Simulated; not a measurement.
# CsLi2ScS3: what a guessed cell relaxes into, part 3 of 3

Aim: relax a trial structure of CsLi2ScS3 and see where it ends.

DFT PBE, scalar-relativistic, plane waves, PAW. Earlier steps stand in the parts before.

## 4. Spin check on a coarse mesh

The input, input.yaml:

```yaml
crystal:
  lattice:
    - [6.4206094014, 0.0, 0.0]
    - [-3.2103047007, 5.5604108494, 0.0]
    - [0.0, 0.0, 4.9959248032]
  atoms:
    - { symbol: Cs, position: [0.0, 0.0, 0.0] }
    - { symbol: Li, position: [0.3333333333, 0.6666666667, 0.5] }
    - { symbol: Li, position: [0.6666666667, 0.3333333333, 0.5] }
    - { symbol: Sc, position: [0.0, 0.0, 0.5], spin: 1.0 }
    - { symbol: S, position: [0.5, 0.0, 0.0] }
    - { symbol: S, position: [0.0, 0.5, 0.0] }
    - { symbol: S, position: [0.5, 0.5, 0.0] }
basis:
  ecutwfc: 420
kpoints:
  mp_grid: { grid: [3, 3, 4] }
hamiltonian:
  xc: pbe
scf:
  occupations: { method: gaussian, width: 0.1 }
  lower_state_search: "off"
output:
  forces: true
  stress: true
  eigenvalues: true
  populations: true
magnetization:
  spin_polarized: true
```

Command:

```sh
dft run input.yaml --threads 1 --pin off --max-ram 2048MiB --backend cpu --events-out ev --progress --plain --runs-dir out
```

What it wrote, shortened:

```text
[...]
SCF converged after 20 iterations
Magnetization: 1.9598 μB (22.9799 up, 21.0201 down)
Absolute magnetization: 2.0020 μB (∫|ρ↑−ρ↓|, with the PAW one-centre terms)
Spin contamination: 0.0761 ħ² per cell (⟨S²⟩ above its minimum at these occupations)
[...]
        0.000000       0.000000       1.504726
  P = ⅓ Tr σ = 0.4512 GPa (4.512 kbar)
--- Band table (eV; the first three rows and the last of 18) ---
[...]
--- Löwdin populations: 7 sites ---
  site symbol       q [e]    m [muB]
     0     Cs      7.8840     0.0488
     1     Li      2.4041     0.0177
     2     Li      2.4041     0.0177
     3     Sc     10.6947     1.6695
     4      S      6.6700     0.0122
     5      S      6.6700     0.0122
     6      S      6.6700     0.0122
  spilling = 0.013712 (of n_electrons = 44.000000)
```

Wall time 13 s (1 thread of Arm Neoverse V2, shared host); peak memory 0.48 GiB.

Site by site:

```csv
atom,moment in the atom's sphere (μB),Löwdin electrons
Cs1,0.05,7.88
Li2,0.02,2.40
Li3,0.02,2.40
Sc4,0.92,10.69
S5,0.01,6.67
S6,0.01,6.67
S7,0.01,6.67
```

The Löwdin counts miss 0.60 of the 44 electrons, which the atomic orbitals do not span, so they are no charges.

The same cell is solved with trial moments on Sc. The largest site moment that stays is 0.92 μB and the cell's total 1.96 μB. The workflow keeps spin only above 0.25 μB on a site, so spin is kept from here on.

## 5. Full relaxation

The end of the coarse run is made exact in the group found at a tolerance of 0.06 Å and reduced to its primitive cell.

input.yaml: that of step 4 with these lines changed.

```diff
@@ -9,3 +9,3 @@
     - { symbol: Li, position: [0.6666666667, 0.3333333333, 0.5] }
-    - { symbol: Sc, position: [0.0, 0.0, 0.5], spin: 1.0 }
+    - { symbol: Sc, position: [0.0, 0.0, 0.5], spin: 1.02 }
     - { symbol: S, position: [0.5, 0.0, 0.0] }
@@ -16,3 +16,3 @@
 kpoints:
-  mp_grid: { grid: [3, 3, 4] }
+  mp_grid: { grid: [6, 6, 8] }
 hamiltonian:
@@ -21,3 +21,2 @@
   occupations: { method: gaussian, width: 0.1 }
-  lower_state_search: "off"
 output:
@@ -29 +28,6 @@
   spin_polarized: true
+relax:
+  adjacent_minimum: "off"
+  f_tol: 0.01
+  max_steps: 80
+  cell: { stress_tol: 0.05 }
```

Command:

```sh
dft run input.yaml --threads 1 --pin off --max-ram 2048MiB --backend cpu --events-out ev --progress --plain --runs-dir out
```

What it wrote:

```text
Warning: where an SCF of this run starts from atoms to list the orders of its open shells, Sc (site 3, from 0) starts with 1.00 μB on its 3d shell, in the place of the 1.02 μB that the deck gives it: its open shells can hold no more by Hund's first rule. To start from spheres of the given moment, type scf.initial_density.shell_occupations: []
Warning: RAYON_NUM_THREADS=1 ignored (pool sized by the plan → 1); use --threads N
[... 11 set-up lines as earlier in the session ...]
Crystal: 7 atoms, lattice volume = 178.361 Å³
Basis set: ecut = 420 eV, 3509 PW (Γ), exchange–correlation on 90×90×72 points (8 copies of the dense FFT grid, shifted against one another)
Bands: 30, of which v1, the nominal top of the filled ones, is band 22 counted from 1 (21 counted from 0)
[... 1 set-up line as earlier in the session ...]
Space group: P6/mmm (ITA 191), of the structure as read, at distance tolerance 5.6e-5 Å
Magnetic group: BNS 191.233 (UNI 1463), of the structure as read, at distance tolerance 5.6e-5 Å
k-points: 35 of 288
[... 9 set-up lines as earlier in the session ...]
Initial density: superposition of atomic densities (chi_scale 0.1, normalization cell, long waves kept (reshape's long-wave potential 0.00 eV rms))
Starting moments: Σ|m| = 1.02 μB on 1 of 7 sites
[... 2 set-up lines as earlier in the session ...]
SCF iter   1: F=—  HF=-10919.471968 eV  |F-HF|=—  |Δ(HF+E_count)|=         —  Δρ=3.22e-2 (↑3.22e-2 ↓2.85e-2)  dr2=1.75e1  dr2_m=2.53e-2  M=1.299 μB ∫|m|=1.329 μB  β_m=0.30  ethr=3.10e-3  ⟨swp⟩=8.1  Hψ=11071  notcnv=0
Mixer restart at iter 1: flushing history
preconditioner: auto → Kerker (q_TF=auto, 2.161 Å⁻¹)  [metal: Δε(μ)=0.006 eV  Ē_g=6.491 eV  σ=0.100 eV  W_gap=0.03  n_scr=26 (ndim 8)  ℏωp=15.2 eV  f_vac=0.000  D(μ)=6.73/eV (n_scr^D=58)]
spin=Collinear: Kerker preconditioning applied to the charge; magnetization (m = ρ↑ − ρ↓) channel mixes plain (no charge-response kernel on spin).
SCF iter   2: F=—  HF=-10919.500674 eV  |F-HF|=—  |Δ(HF+E_count)|=   2.87e-2  Δρ=1.85e-2 (↑1.85e-2 ↓1.60e-2)  dr2=6.14e0  dr2_m=1.84e-2  M=1.363 μB ∫|m|=1.384 μB  β_m=0.48  ethr=3.10e-3  ⟨swp⟩=3.0  Hψ=4714  notcnv=0  defer=96
SCF iter   3: F=—  HF=-10919.090100 eV  |F-HF|=—  |Δ(HF+E_count)|=   4.11e-1  Δρ=5.75e-3 (↑5.75e-3 ↓4.74e-3)  dr2=5.83e-1  dr2_m=5.48e-3  M=1.489 μB ∫|m|=1.496 μB  β_m=0.70  ethr=3.10e-3  ⟨swp⟩=3.3  Hψ=4453  notcnv=0  defer=88
SCF iter   4: F=—  HF=-10918.975305 eV  |F-HF|=—  |Δ(HF+E_count)|=   1.15e-1  Δρ=2.93e-3 (↑2.15e-3 ↓2.93e-3)  dr2=9.08e-2  dr2_m=3.36e-3  M=1.754 μB ∫|m|=1.757 μB  β_m=0.82  ethr=1.33e-3  ⟨swp⟩=3.0  Hψ=3883  notcnv=0  defer=74
SCF iter   5: F=—  HF=-10919.008143 eV  |F-HF|=—  |Δ(HF+E_count)|=         —  Δρ=3.13e-3 (↑3.13e-3 ↓2.37e-3)  dr2=1.11e-2  dr2_m=1.12e-2  M=2.054 μB ∫|m|=2.058 μB  β_m=0.82  ethr=2.06e-4  ⟨swp⟩=2.0  Hψ=3915  notcnv=0  defer=73
Mixer restart at iter 5: flushing history
SCF iter   6: F=—  HF=-10919.013406 eV  |F-HF|=—  |Δ(HF+E_count)|=   5.26e-3  Δρ=1.12e-3 (↑1.12e-3 ↓8.57e-4)  dr2=5.14e-3  dr2_m=1.24e-3  M=2.100 μB ∫|m|=2.107 μB  β_m=0.91  ethr=2.53e-5  ⟨swp⟩=2.4  Hψ=4193  notcnv=0  defer=57
SCF iter   7: F=—  HF=-10919.015096 eV  |F-HF|=—  |Δ(HF+E_count)|=   1.69e-3  Δρ=3.36e-4 (↑3.36e-4 ↓2.73e-4)  dr2=1.22e-3  dr2_m=5.75e-5  M=2.114 μB ∫|m|=2.125 μB  β_m=0.95  ethr=1.17e-5  ⟨swp⟩=2.1  Hψ=2985  notcnv=0  defer=56
SCF iter   8: F=—  HF=-10919.015303 eV  |F-HF|=—  |Δ(HF+E_count)|=   2.07e-4  Δρ=1.67e-4 (↑1.67e-4 ↓1.04e-4)  dr2=2.82e-4  dr2_m=5.47e-6  M=2.116 μB ∫|m|=2.127 μB  β_m=0.98  ethr=2.77e-6  ⟨swp⟩=2.0  Hψ=2654  notcnv=0  defer=56
SCF iter   9: F=—  HF=-10919.015288 eV  |F-HF|=—  |Δ(HF+E_count)|=   1.56e-5  Δρ=3.77e-5 (↑3.77e-5 ↓3.63e-5)  dr2=1.14e-5  dr2_m=9.24e-7  M=2.116 μB ∫|m|=2.128 μB  β_m=0.99  ethr=6.40e-7  ⟨swp⟩=2.2  Hψ=3328  notcnv=0  defer=56
SCF iter  10: F=—  HF=-10919.015259 eV  |F-HF|=—  |Δ(HF+E_count)|=   2.92e-5  Δρ=2.38e-5 (↑2.29e-5 ↓2.38e-5)  dr2=6.32e-6  dr2_m=2.93e-7  M=2.116 μB ∫|m|=2.128 μB  β_m=0.99  ethr=2.59e-8  ⟨swp⟩=2.1  Hψ=3159  notcnv=0  defer=56
SCF iter  11: F=—  HF=-10919.015262 eV  |F-HF|=—  |Δ(HF+E_count)|=   3.43e-6  Δρ=2.69e-5 (↑2.69e-5 ↓1.06e-5)  dr2=1.52e-6  dr2_m=3.38e-7  M=2.116 μB ∫|m|=2.127 μB  β_m=0.88  ethr=1.44e-8  ⟨swp⟩=2.0  Hψ=3630  notcnv=0  defer=56
SCF iter  12: F=—  HF=-10919.015263 eV  |F-HF|=—  |Δ(HF+E_count)|=   8.74e-7  Δρ=9.09e-6 (↑9.09e-6 ↓3.17e-6)  dr2=3.21e-7  dr2_m=3.23e-8  M=2.116 μB ∫|m|=2.127 μB  β_m=0.94  ethr=3.45e-9  ⟨swp⟩=2.0  Hψ=3622  notcnv=0  defer=56
SCF iter  13: F=—  HF=-10919.015263 eV  |F-HF|=—  |Δ(HF+E_count)|=   7.96e-8  Δρ=8.57e-7 (↑8.57e-7 ↓7.75e-7)  dr2=7.25e-9  dr2_m=3.30e-10  M=2.116 μB ∫|m|=2.127 μB  β_m=0.97  ethr=7.30e-10  ⟨swp⟩=2.0  Hψ=3419  notcnv=0  defer=56
SCF iter  14: F=-10919.015263 eV  HF=-10919.015263 eV  |F-HF|=6.90e-9  |Δ(HF+E_count)|=   3.02e-9  Δρ=1.05e-6 (↑1.05e-6 ↓3.11e-7)  dr2=7.85e-9  dr2_m=2.82e-10  M=2.116 μB ∫|m|=2.127 μB  ethr=1.65e-11  ⟨swp⟩=5.7  Hψ=7444  notcnv=0
SCF 1 converged in 14 iterations: F = -10919.015263 eV  dr2 = 7.85e-9
relax step   1: F+E_penalty+E_count = -10919.01526290 eV  Δ(F+E_penalty+E_count) = +0.000e0 eV  max|allowed force component| = 1.123e-17 eV/Å  Δτ_max = 0.0000 Å  P = +0.329 GPa  Ω = 178.361 Å³  (14 SCF iters, dr2 threshold 1.00e-7 eV, accepted)
[... 18 lines left out ...]
relax step   2: F+E_penalty+E_count = -10919.06680002 eV  Δ(F+E_penalty+E_count) = -5.154e-2 eV  max|allowed force component| = 1.008e-17 eV/Å  Δτ_max = 0.0000 Å  P = +0.166 GPa  Ω = 178.078 Å³  energy of the carried Pulay correction = +4.365e-5 eV  (8 SCF iters, dr2 threshold 7.00e-7 eV, accepted)
[... 15 lines left out ...]
relax step   3: F+E_penalty+E_count = -10919.06772212 eV  Δ(F+E_penalty+E_count) = -9.221e-4 eV  max|allowed force component| = 9.252e-18 eV/Å  Δτ_max = 0.0000 Å  P = +0.019 GPa  Ω = 179.065 Å³  energy of the carried Pulay correction = +3.433e-6 eV  (8 SCF iters, dr2 threshold 1.81e-7 eV, accepted)
[... 13 lines left out ...]
relax step   4: F+E_penalty+E_count = -10919.06772675 eV  Δ(F+E_penalty+E_count) = -4.629e-6 eV  max|allowed force component| = 6.608e-18 eV/Å  Δτ_max = 0.0000 Å  P = +0.019 GPa  Ω = 179.065 Å³  stress off target by 2.25e-2 GPa  SCF on the basis re-selected at this cell (its energy is not comparable with the rows above)  (7 SCF iters)
basis re-selected at this cell: Δ(F+E_penalty+E_count) = -4.629e-6 eV, ΔP = +0.000 GPa vs the last step (what re-selecting the basis moved, of the pressure what is left beyond the Pulay correction that the steps carried, after the strain that the cell walked since its last selection, with what the two solves' SCF thresholds leave and, on support functions, any second-order correction that the steps lacked; it is no measure of the basis error at this ecutwfc). This SCF's stress stands 2.25e-2 GPa from its target on what of the cell is left free (relax.cell.stress_tol is 5.00e-2 GPa) and its largest allowed force component is 6.61e-18 eV/Å (relax.f_tol is 1.00e-2 eV/Å): within both
SCF converged after 7 iterations
Magnetization: 2.1019 μB (23.0510 up, 20.9490 down)
Absolute magnetization: 2.1131 μB (∫|ρ↑−ρ↓|, with the PAW one-centre terms)
Spin contamination: 0.0326 ħ² per cell (⟨S²⟩ above its minimum at these occupations)
Per-site moments (μB) at R_I (Å): [(0.041345898991523064, 1.057619392168943), (0.027529940592886205, 1.300120735132249), (0.027529940592886215, 1.300120735132249), (0.9490290159000824, 1.057619392168943), (0.019799802545276322, 1.300120735132249), (0.01979980254527653, 1.300120735132249), (0.019799802545276662, 1.3001207351322495)]
Free energy (F): -10919.067727 eV
Harris-Foulkes:  -10919.067727 eV  (|F-HF|=9.09e-12)
Internal energy: -10919.052149 eV  (E = F + TS)
E sigma→0 (E₀):  -10919.059938 eV
Entropy (-TS):   -0.015577 eV (-2.225 meV/atom)
Fermi energy:    5.111608 eV
--- Per-component energies (eV) ---
  E_band       = -446.808870
  E_kinetic    = 763.022311
  E_local      = -2068.105593  (includes V_loc(G=0)·N_el)
  E_nonlocal   = 139.029709
  E_hartree    = 720.422804
  E_xc         = -587.789070
  E_vxc        = -541.002749  (∫ρ·V_xc dr)
  E_paw        = -7867.183807  (= ΣΔE_a)
  E_vpaw       = -180.598127  (= ΣTr[D̂ρ^β])
  E_aug_tail   = 0.000040  (compensation charges beyond the density's cutoff)
  E_ewald      = -2018.448544
  E_smearing   = -0.015577  (= −TS)
  E_closure    = -0.000000  (closes the sum)
  Σ components = -10919.067727   (vs F -10919.067727, Δ=0.00e0)
--- Forces (eV/Å), atoms counted from 1 ---
  atom   1  Cs     0.00000000    -0.00000000     0.00000000
  atom   2  Li     0.00000000    -0.00000000     0.00000000
  atom   3  Li    -0.00000000     0.00000000     0.00000000
  atom   4  Sc     0.00000000     0.00000000     0.00000000
  atom   5  S      0.00000000     0.00000000     0.00000000
  atom   6  S      0.00000000     0.00000000     0.00000000
  atom   7  S      0.00000000     0.00000000     0.00000000
  max |Σ_I F_I| component: 2.31e-18 eV/Å
--- Stress (GPa, compression-positive) ---
        0.017002      -0.000000       0.000000
        0.000000       0.017002       0.000000
        0.000000       0.000000       0.022496
  P = ⅓ Tr σ = 0.0188 GPa (0.188 kbar)
--- Band table (eV; the first three rows and the last of 70) ---
  k-point 0 ↑: bands = ["-45.7286", "-42.2657", "-42.2649", "-24.6839", "-24.4169", "-24.4169", "-17.2784", "-7.3998", "-6.1416", "-6.1416", "-4.6120", "-4.2022", "-4.2022", "0.8543", "2.2002", "3.1500", "3.1500", "3.6024", "3.6910", "3.6910", "4.1169", "4.1169", "4.9497", "5.1105", "5.1105", "5.1766", "6.0159", "6.0159", "7.9466", "7.9466"]
[... 3 lines left out ...]
--- Relaxed structure (3 steps of the walk, 3 accepted, 1 SCFs on fresh bases) ---
  F+E_penalty+E_count = -10919.06772675 eV   max|allowed force component| = 6.608e-18 eV/Å   (the final SCF, on the basis selected at the relaxed cell)
  cell:  # Å, volume = 179.0645 Å³
    - [6.349970557850838, 0.0, 0.0]
    - [-3.174985278925419, 5.499235816382069, 0.0]
    - [0.0, 0.0, 5.127851598394875]
  atoms:
    - { symbol: Cs, position: [1.4075265886219743e-34, 1.3045372233982076e-34, 0.0] }
    - { symbol: Li, position: [0.33333333333333337, 0.6666666666666669, 0.5] }
    - { symbol: Li, position: [0.666666666666667, 0.33333333333333337, 0.5] }
    - { symbol: Sc, position: [1.4890571752232346e-34, 1.427723472466628e-35, 0.5] }
    - { symbol: S, position: [0.5000000000000001, -5.499570198995999e-35, 0.0] }
    - { symbol: S, position: [0.0, 0.5000000000000001, 0.0] }
    - { symbol: S, position: [0.5000000000000001, 0.5000000000000001, 0.0] }
--- Löwdin populations: 7 sites ---
  site symbol       q [e]    m [muB]
     0     Cs      7.9385     0.0554
     1     Li      2.4104     0.0218
     2     Li      2.4104     0.0218
     3     Sc     10.7333     1.7719
     4      S      6.6404     0.0218
     5      S      6.6404     0.0218
     6      S      6.6404     0.0218
  spilling = 0.013323 (of n_electrons = 44.000000)
```

It took 1.8 min on 1 thread of Arm Neoverse V2, shared host; peak memory 0.66 GiB.

Relaxation path:

```
step  E - E(step 1) (eV/cell)  largest force component (eV/Å)  pressure (GPa)  volume (Å³)
   1                   0.0000                          0.0000            0.33       178.36
   2                  -0.0515                          0.0000            0.17       178.08
   3                  -0.0525                          0.0000            0.02       179.06
   4                  -0.0525                          0.0000            0.02       179.06
```

Step 1 is the start. Step 4 repeats the geometry before it on a plane-wave basis chosen anew for that cell, so its energy need not be comparable with the rows above.

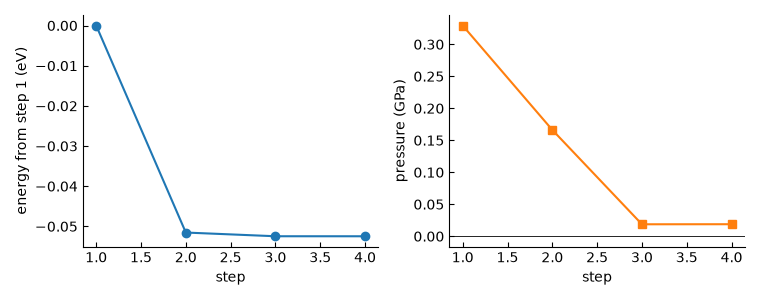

Energy and pressure along the relaxation.

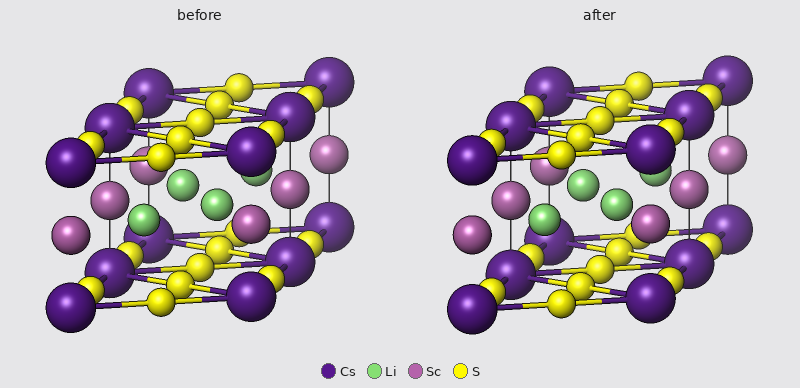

Before and after, at one scale.

|  | before | after | change |
| --- | --- | --- | --- |
| a (Å) | 6.421 | 6.350 | -1.1 % |
| b (Å) | 6.421 | 6.350 | -1.1 % |
| c (Å) | 4.996 | 5.128 | +2.6 % |
| volume (Å³/atom) | 25.48 | 25.58 | +0.4 % |
| shortest distance (Å) | 2.498 | 2.564 | +2.6 % |
| space group (0.01 Å) | P6/mmm | P6/mmm | same |

The run keeps the 24 symmetry operations of the start, so it could not have lowered the symmetry.

Site by site:

```csv
atom,moment in the atom's sphere (μB),Löwdin electrons
Cs1,0.04,7.94
Li2,0.03,2.41
Li3,0.03,2.41
Sc4,0.95,10.73
S5,0.02,6.64
S6,0.02,6.64
S7,0.02,6.64
```

The Löwdin counts miss 0.59 of the 44 electrons, which the atomic orbitals do not span, so they are no charges.

## 6. Summary of results

The summary covers parts 1 to 3. Changes of volume or cell count from the first structure of part 1.

```
                              quantity                                                                       value
symmetry at the end (tolerance 0.05 Å)                                                space group P6/mmm (No. 191)
                     conventional cell  a = 6.350 Å, b = 6.350 Å, c = 5.128 Å, α = 90.00°, β = 90.00°, γ = 120.00°
                                volume                                                               25.58 Å³/atom
              energy over the elements                                                               +0.44 eV/atom
                       gap on the mesh                                                                none (metal)
                          total moment                                                                2.10 μB/cell
```

The space group P6/mmm (No. 191) is kept, and the volume per atom shrinks by 8.4 % from the first guess. With a positive formation energy it can't be a ground state. No finished test with a distortion of lower symmetry is shown, so the end may be a saddle point. Other magnetic orders were not searched.
